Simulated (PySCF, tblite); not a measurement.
**C₅H₈GeO₂: geometry, infrared bands and NMR shifts**

What infrared bands and NMR shifts should C₅H₈GeO₂ (`C=[CH][GeH2]/[CH]=C/OC=O`) show?

Computed with tblite 0.8.0 and PySCF 2.14.0, with density-fitted response routines of our own, on a single molecule in the gas phase. Atoms are numbered from 0 throughout.

### 1 The starting structure

16 atoms, charge 0, multiplicity 1; geometry from: force field or distance geometry start.

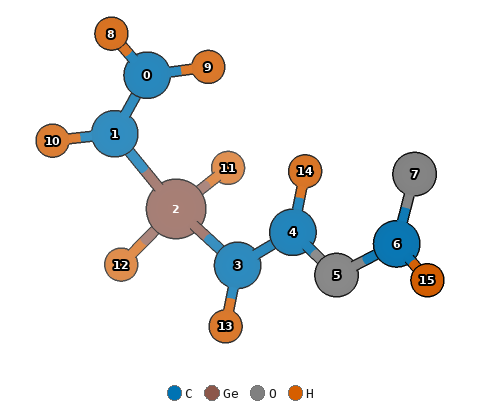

As it starts; carbon blue, germanium brown, oxygen grey, hydrogen orange, atoms numbered.

### 2 Optimising the geometry with GFN2-xTB

What the job is given:

```
{"job": {"kind": "relax", "xc": "GFN2-xTB", "basis": "xTB"}, "charge": 0, "multiplicity": 1}
C     -2.229500     0.884700     1.044500
C     -2.337600    -0.412700     0.783100
Ge    -1.309800    -1.230700    -0.624800
C      0.555900    -1.167400    -0.222800
C      1.211000    -0.023100    -0.151800
O      2.569500    -0.013700     0.144000
C      3.330100     1.163100     0.221500
O      2.814300     2.293900     0.025900
H     -2.812800     1.325100     1.850800
H     -1.594700     1.523400     0.456700
H     -2.996000    -1.039500     1.388100
H     -1.594100    -0.492600    -1.962200
H     -1.758300    -2.707600    -0.750200
H      1.081200    -2.106500    -0.031900
H      0.684000     0.914700    -0.351700
H      4.379000     1.097800     0.478100
```

The run is started by

```
$ OMP_NUM_THREADS=1 python probes_run.py task.json out
```

One launch serves the whole session: the jobs run in the order shown.

Output:

```text
step      E/eV     max force
  0    -673.02226    4.946
  1    -673.19190    5.283
  2    -673.36695    1.129
  3    -673.40489    0.876
  4    -673.46577    0.673
  5    -673.48352    0.546
  6    -673.49917    0.323
  7    -673.50415    0.211
  8    -673.50719    0.213
  9    -673.51056    0.187
 10    -673.51325    0.153
 11    -673.51515    0.120
 12    -673.51639    0.107
 13    -673.51753    0.094
 14    -673.51836    0.072
 15    -673.51878    0.035
 16    -673.51895    0.041
 17    -673.51909    0.044
 18    -673.51928    0.042
 19    -673.51952    0.040
 20    -673.51977    0.042
 21    -673.51999    0.038
 22    -673.52017    0.038
 23    -673.52033    0.037
 24    -673.52046    0.029
 25    -673.52058    0.028
 26    -673.52072    0.037
 27    -673.52087    0.039
 28    -673.52101    0.029
 29    -673.52112    0.026
 30    -673.52121    0.023
 31    -673.52130    0.032
 32    -673.52140    0.028
 33    -673.52150    0.023
 34    -673.52159    0.023
 35    -673.52167    0.027
 36    -673.52174    0.021
 37    -673.52180    0.020
 38    -673.52185    0.016
 39    -673.52190    0.027
 40    -673.52196    0.028
 41    -673.52201    0.019
 42    -673.52205    0.017
 43    -673.52209    0.017
 44    -673.52214    0.023
 45    -673.52220    0.026
 46    -673.52228    0.034
 47    -673.52236    0.029
 48    -673.52247    0.031
 49    -673.52261    0.035
 50    -673.52281    0.043
 51    -673.52306    0.057
 52    -673.52329    0.048
 53    -673.52350    0.035
 54    -673.52371    0.042
 55    -673.52401    0.054
 56    -673.52444    0.077
 57    -673.52495    0.073
 58    -673.52545    0.056
 59    -673.52587    0.050
 60    -673.52621    0.048
 61    -673.52646    0.048
 62    -673.52654    0.076
 63    -673.52689    0.041
 64    -673.52712    0.032
 65    -673.52746    0.034
 66    -673.52773    0.041
 67    -673.52796    0.045
 68    -673.52814    0.039
 69    -673.52837    0.034
 70    -673.52869    0.042
 71    -673.52908    0.045
 72    -673.52940    0.039
 73    -673.52957    0.054
 74    -673.52990    0.045
 75    -673.53022    0.045
 76    -673.53085    0.055
 77    -673.53133    0.058
 78    -673.53187    0.065
 79    -673.53244    0.070
 80    -673.53377    0.077
 81    -673.53555    0.111
 82    -673.53690    0.220
 83    -673.53664    0.222
 84    -673.54004    0.160
 85    -673.54111    0.155
 86    -673.54236    0.054
 87    -673.54343    0.119
 88    -673.54397    0.048
 89    -673.54421    0.063
 90    -673.54457    0.076
 91    -673.54488    0.038
 92    -673.54517    0.050
 93    -673.54549    0.062
 94    -673.54588    0.051
 95    -673.54623    0.111
 96    -673.54638    0.072
 97    -673.54666    0.036
 98    -673.54685    0.050
 99    -673.54727    0.063
100    -673.54775    0.060
101    -673.54832    0.058
102    -673.54870    0.050
103    -673.54908    0.049
104    -673.54957    0.055
105    -673.55040    0.068
106    -673.55136    0.073
107    -673.55182    0.111
108    -673.55267    0.063
109    -673.55309    0.073
110    -673.55358    0.077
111    -673.55416    0.093
112    -673.55495    0.088
113    -673.55579    0.072
114    -673.55607    0.160
115    -673.55700    0.082
116    -673.55734    0.054
117    -673.55758    0.052
118    -673.55774    0.059
119    -673.55790    0.081
120    -673.55825    0.103
121    -673.55857    0.083
122    -673.55902    0.081
123    -673.55954    0.059
124    -673.56009    0.095
125    -673.56051    0.089
126    -673.56084    0.036
127    -673.56101    0.029
128    -673.56112    0.041
129    -673.56124    0.036
130    -673.56143    0.043
131    -673.56164    0.044
132    -673.56179    0.029
133    -673.56189    0.015
134    -673.56196    0.012
135    -673.56200    0.016
136    -673.56203    0.022
137    -673.56205    0.025
138    -673.56208    0.020
139    -673.56210    0.012
140    -673.56212    0.010
141    -673.56213    0.011
142    -673.56215    0.012
143    -673.56217    0.018
144    -673.56221    0.027
145    -673.56226    0.026
146    -673.56231    0.022
147    -673.56239    0.021
148    -673.56249    0.025
149    -673.56262    0.037
150    -673.56274    0.027
151    -673.56282    0.015
152    -673.56289    0.017
153    -673.56294    0.022
154    -673.56299    0.022
155    -673.56303    0.016
156    -673.56306    0.016
157    -673.56309    0.021
158    -673.56313    0.025
159    -673.56316    0.016
160    -673.56318    0.020
161    -673.56320    0.022
162    -673.56323    0.018
163    -673.56326    0.012
164    -673.56330    0.016
165    -673.56335    0.019
166    -673.56345    0.039
167    -673.56362    0.065
168    -673.56386    0.086
169    -673.56418    0.076
170    -673.56448    0.052
171    -673.56471    0.039
172    -673.56484    0.026
173    -673.56491    0.026
174    -673.56499    0.066
175    -673.56479    0.141
176    -673.56509    0.018
177    -673.56513    0.020
178    -673.56518    0.042
179    -673.56523    0.023
180    -673.56527    0.012
181    -673.56529    0.008
```

Along the way: (not every step is listed)

| step | energy from step 0 (eV) | largest force (eV/Å) |
| --- | --- | --- |
| 0 | 0.0000 | 4.9456 |
| 1 | -0.1696 | 5.2831 |
| 2 | -0.3447 | 1.1286 |
| 3 | -0.3826 | 0.8763 |
| 4 | -0.4435 | 0.6725 |
| 5 | -0.4613 | 0.5456 |
| 6 | -0.4769 | 0.3229 |
| 7 | -0.4819 | 0.2114 |
| 8 | -0.4849 | 0.2129 |
| 24 | -0.4982 | 0.0288 |
| 40 | -0.4997 | 0.0284 |
| 56 | -0.5022 | 0.0766 |
| 72 | -0.5071 | 0.0394 |
| 88 | -0.5217 | 0.0484 |
| 104 | -0.5273 | 0.0548 |
| 120 | -0.5360 | 0.1027 |
| 136 | -0.5398 | 0.0225 |
| 152 | -0.5406 | 0.0173 |
| 168 | -0.5416 | 0.0865 |
| 176 | -0.5428 | 0.0179 |
| 177 | -0.5429 | 0.0201 |
| 178 | -0.5429 | 0.0420 |
| 179 | -0.5430 | 0.0226 |
| 180 | -0.5430 | 0.0124 |
| 181 | -0.5430 | 0.0079 |

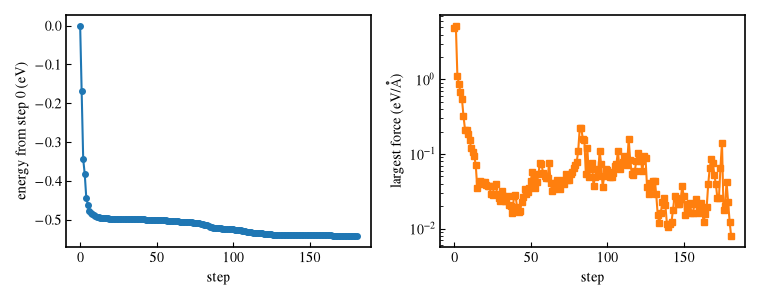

Energy and force, step by step.

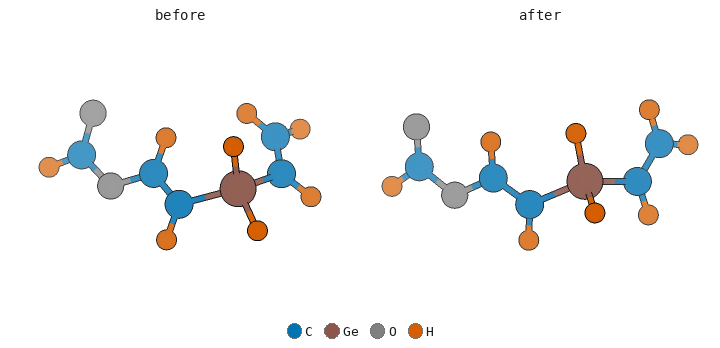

Before and after, at one scale.

Close pairs (by a distance rule), those that changed most:

| bond | before (Å) | after (Å) | change (Å) |
| --- | --- | --- | --- |
| O5–C6 | 1.403 | 1.328 | -0.075 |
| C6–O7 | 1.258 | 1.194 | -0.064 |
| Ge2–H11 | 1.554 | 1.499 | -0.055 |
| Ge2–H12 | 1.549 | 1.505 | -0.044 |
| Ge2–C3 | 1.910 | 1.947 | +0.037 |
| C1–Ge2 | 1.926 | 1.953 | +0.027 |
| C6–H15 | 1.082 | 1.103 | +0.021 |
| C3–H13 | 1.093 | 1.082 | -0.011 |

The next job starts from the end point, and lists it.

### 3 Vibrational analysis with GFN2-xTB

What the job is given:

```
{"job": {"kind": "ir", "xc": "GFN2-xTB", "basis": "xTB"}, "charge": 0, "multiplicity": 1}
C     -3.175065     0.609244     1.058107
C     -2.430703    -0.477510     0.936880
Ge    -1.204550    -0.806118    -0.546846
C      0.627581    -0.890082     0.106803
C      1.538859     0.016495    -0.203583
O      2.828007    -0.053327     0.291939
C      3.695352     0.888879    -0.059905
O      3.493257     1.823484    -0.775357
H     -3.836313     0.770928     1.896231
H     -3.153807     1.390270     0.313990
H     -2.478459    -1.239619     1.705733
H     -1.316847     0.273447    -1.580545
H     -1.520373    -2.130900    -1.186265
H      0.911980    -1.695546     0.770119
H      1.352907     0.860712    -0.855920
H      4.660575     0.668588     0.425784
```

Output:

```text
mode    cm-1     km/mol
  1      22.3      1.04
  2      45.2      1.35
  3      80.6      1.36
  4      98.7      2.40
  5     119.2      0.43
  6     182.5     10.16
  7     249.3      1.56
  8     277.0      2.52
  9     308.5     16.54
 10     350.7     10.57
 11     427.6     35.87
 12     497.4     48.53
 13     560.7     40.05
 14     627.2     33.25
 15     683.0    194.60
 16     688.2    125.32
 17     743.9     61.32
 18     774.2     29.85
 19     813.7    160.27
 20     915.9     21.65
 21     932.0      7.94
 22     992.0     12.96
 23     997.0     24.79
 24    1002.8     45.91
 25    1022.3     17.73
 26    1145.0    539.06
 27    1181.0      1.71
 28    1247.4      5.19
 29    1270.2      3.25
 30    1356.0     14.94
 31    1401.5      2.16
 32    1653.8     36.29
 33    1659.0     52.21
 34    1781.2    625.85
 35    1957.5    296.28
 36    2030.6    439.08
 37    2836.3     95.03
 38    3015.9     33.88
 39    3043.2      6.24
 40    3051.4     33.65
 41    3067.9     28.14
 42    3091.4     44.79
```

Which atoms move in the most intense modes:

| cm⁻¹ | km/mol | atoms |
| --- | --- | --- |
| 683 | 194.6 | H12 64 % |
| 688 | 125.3 | H11 43 %, C3 24 % |
| 814 | 160.3 | H11 49 %, H12 48 % |
| 1145 | 539.1 | O5 49 %, C6 33 % |
| 1781 | 625.9 | C6 59 %, O7 39 % |
| 1958 | 296.3 | H12 75 %, H11 24 % |
| 2031 | 439.1 | H11 75 %, H12 23 % |
| 2836 | 95.0 | H15 93 % |

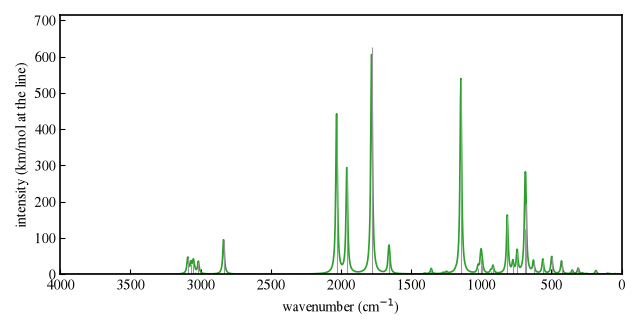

The infrared spectrum from these modes, unscaled. Lines are broadened to a width of 14 cm⁻¹ (Lorentzian).

### 4 Shielding tensors: PBE0/pcSseg-1

The job, as its differences from that of step 3:

```diff
@@ -1,2 +1,2 @@
-{"job": {"kind": "ir", "xc": "GFN2-xTB", "basis": "xTB"}, "charge": 0, "multiplicity": 1}
+{"job": {"kind": "nmr", "xc": "PBE0", "basis": "pcSseg-1"}, "charge": 0, "multiplicity": 1}
 C     -3.175065     0.609244     1.058107
```

Level: GIAO PBE0/pcSseg-1 NMR shielding, non-relativistic, gas phase.

Output:

```text
coarse grid: 63456 points
cycle   1  E = -2421.6338324728  dE =  5.286e-01  |g| = 1.223e+00  |ddm| = 3.759e+00
cycle   2  E = -2421.2694734930  dE =  3.644e-01  |g| = 1.821e+00  |ddm| = 1.702e+00
cycle   3  E = -2421.7958399122  dE = -5.264e-01  |g| = 4.333e-01  |ddm| = 1.299e+00
cycle   4  E = -2421.8274030184  dE = -3.156e-02  |g| = 1.103e-01  |ddm| = 3.033e-01
cycle   5  E = -2421.8291682560  dE = -1.765e-03  |g| = 3.467e-02  |ddm| = 7.013e-02
cycle   6  E = -2421.8293547197  dE = -1.865e-04  |g| = 7.523e-03  |ddm| = 2.022e-02
cycle   7  E = -2421.8293632031  dE = -8.483e-06  |g| = 2.087e-03  |ddm| = 6.122e-03
final grid: 134472 points
cycle   8  E = -2421.8293490425  dE =  1.791e-06  |g| = 3.542e-03  |ddm| = 4.886e-03
cycle   9  E = -2421.8293423949  dE =  6.648e-06  |g| = 6.511e-03  |ddm| = 7.524e-03
cycle  10  E = -2421.8293518827  dE = -9.488e-06  |g| = 3.831e-04  |ddm| = 4.807e-03
cycle  11  E = -2421.8293519118  dE = -2.918e-08  |g| = 1.161e-04  |ddm| = 3.018e-04
cycle  12  E = -2421.8293519146  dE = -2.783e-09  |g| = 1.262e-05  |ddm| = 8.025e-05
cycle  13  E = -2421.8293519147  dE = -3.547e-11  |g| = 7.313e-06  |ddm| = 1.298e-05
converged SCF energy = -2421.8293519147

GIAO shielding tensors (ppm)
atom      isotropic    diamagn.    paramagn.     s11        s22        s33       span
  0 C       45.284     254.072    -208.788    -78.200     53.623    160.427    238.627
  1 C       45.063     260.815    -215.752    -72.253     35.035    172.409    244.662
  2 Ge    1469.369    2755.708   -1286.338   1386.436   1480.362   1541.309    154.873
  3 C       74.922     260.748    -185.827    -18.687     72.087    171.366    190.053
  4 C       37.115     260.585    -223.470    -77.904     71.875    117.373    195.277
  5 O       62.234     399.248    -337.014   -109.142     93.697    202.147    311.288
  6 C       25.552     240.746    -215.193    -82.153     74.116     84.695    166.848
  7 O     -106.472     403.228    -509.699   -394.033   -233.086    307.703    701.736
  8 H       25.239      27.910      -2.671     22.034     24.409     29.275      7.242
  9 H       25.531      32.342      -6.811     21.568     24.335     30.691      9.123
 10 H       25.119      31.249      -6.130     23.150     23.940     28.266      5.115
 11 H       27.480      31.133      -3.653     21.364     23.179     37.897     16.533
 12 H       27.074      29.347      -2.272     20.753     21.926     38.544     17.791
 13 H       25.940      33.120      -7.180     23.299     25.890     28.629      5.330
 14 H       23.795      36.757     -12.962     18.910     21.595     30.880     11.970
 15 H       23.708      23.269       0.440     19.028     24.071     28.025      8.997
```

Run time: 41 s. Hardware: 1 thread of Arm Neoverse V1, shared host; peak memory 1 GiB.

Shifts follow as δ = σ(reference) − σ, with reference shieldings (ppm) from runs at the same level and on the same kind of geometry: ¹H TMS 31.72, ¹³C TMS 186.9, ¹⁷O H2O 336.1, ⁷³Ge GeMe4 1331. The references are single molecules in the gas phase, so shifts against H2O, NH3, PH3, H3PO4 or CFCl3 are not on the usual liquid scales and can be off by tens of ppm. Atoms listed in one row are averaged.

| atoms | environment | σ (ppm) | δ (ppm) |
| --- | --- | --- | --- |
| C6 | ester carbonyl carbon | 25.6 | 161.4 |
| C4 | alkene carbon bearing oxygen | 37.1 | 149.8 |
| C1 | alkene CH | 45.1 | 141.9 |
| C0 | terminal =CH2 carbon | 45.3 | 141.6 |
| C3 | β carbon of an enol-ether or enamine type C=C | 74.9 | 112.0 |
| H15 | hydrogen on an ester carbonyl carbon | 23.71 | 8.01 |
| H14 | hydrogen on an alkene carbon bearing oxygen | 23.80 | 7.92 |
| H10 | hydrogen on an alkene CH | 25.12 | 6.60 |
| H8 | hydrogen on a terminal =CH2 carbon | 25.24 | 6.48 |
| H9 | hydrogen on a terminal =CH2 carbon | 25.53 | 6.19 |
| H13 | hydrogen on a β carbon of an enol-ether or enamine type C=C | 25.94 | 5.78 |
| H11, H12 | hydrogen on a germanium bonded to 2 C | 27.28 | 4.44 |
| Ge2 | germanium bonded to 2 C, 2 H | 1469 | -138 |
| O7 | ester carbonyl oxygen | -106.5 | 442.6 |
| O5 | ester alkoxy oxygen | 62.2 | 273.8 |

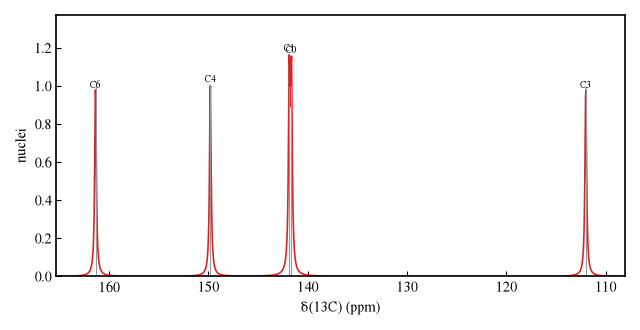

¹³C lines at the computed shifts, without couplings. Lines are broadened to a width of 0.20 ppm (Lorentzian).

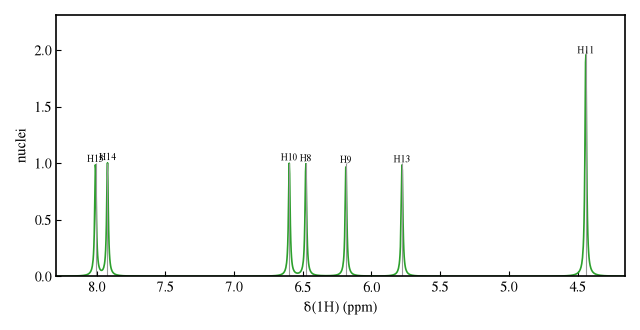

¹H lines at the computed shifts, without couplings. Lines are broadened to a width of 0.01 ppm (Lorentzian).

Charges from the same density, by scheme (e):

| atoms | Mulliken | IAO | Hirshfeld | ESP fit |
| --- | --- | --- | --- | --- |
| C0 | -0.13 | -0.28 | -0.09 | -0.40 |
| C1 | -0.50 | -0.38 | -0.13 | -0.21 |
| Ge2 | 0.60 | 0.66 | 0.34 | 0.37 |
| C3 | -0.46 | -0.43 | -0.16 | -0.53 |
| C4 | 0.17 | 0.05 | 0.02 | 0.27 |
| O5 | -0.41 | -0.30 | -0.08 | -0.40 |
| C6 | 0.43 | 0.40 | 0.18 | 0.63 |
| O7 | -0.40 | -0.43 | -0.24 | -0.51 |

IAO charges:

C0 -0.28; C1 -0.38; Ge2 0.66; C3 -0.43; C4 0.05; O5 -0.30; C6 0.40; O7 -0.43; H8 0.15; H9 0.14; H10 0.15; H11 -0.09; H12 -0.10; H13 0.16; H14 0.16; H15 0.13

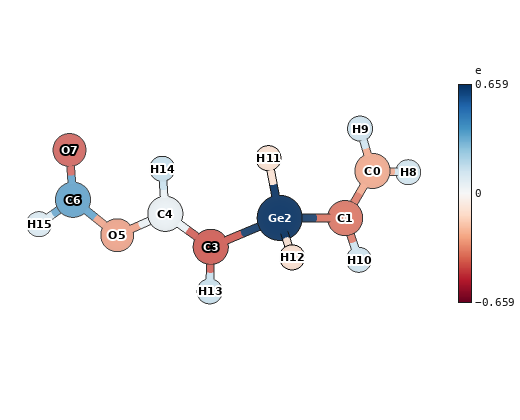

IAO charges, as colours on the atoms.

Mayer bond orders: C0–C1 1.96, C1–Ge2 0.89, Ge2–C3 0.88, C3–C4 1.85, C4–O5 0.89, O5–C6 1.10, C6–O7 1.97.

### 5 What came out

```
                                                              quantity                                         value
                             strongest single infrared mode (GFN2-xTB)                         1781 cm⁻¹, 626 km/mol
                                          zero-point energy (GFN2-xTB)                                 68.9 kcal/mol
                                ¹³C shifts against TMS (PBE0/pcSseg-1)         161.4, 149.8, 141.9, 141.6, 112.0 ppm
¹H shifts against TMS (PBE0/pcSseg-1, means over atoms taken as alike)  8.01, 7.92, 6.60, 6.48, 6.19, 5.78, 4.44 ppm
                             ⁷³Ge shifts against GeMe4 (PBE0/pcSseg-1)                                      -138 ppm
                                ¹⁷O shifts against H2O (PBE0/pcSseg-1)                              442.6, 273.8 ppm
```

In words: Over 181 steps the energy fell by 0.543 eV; of the close pairs, O5–C6 changed most, 1.403 to 1.328 Å. All 42 modes are real, so the xTB geometry is a minimum. The strongest single mode, at 1781 cm⁻¹, moves mainly C6 and O7. Unscaled tight-binding wavenumbers are off by several per cent, some by more. Its intensities can rank the bands wrongly. At PBE0/pcSseg-1: The largest span, 702 ppm, is at O7, where the paramagnetic term is -510 ppm. Spin-orbit coupling is left out, which matters for shieldings and couplings at and beside the heavy atoms.
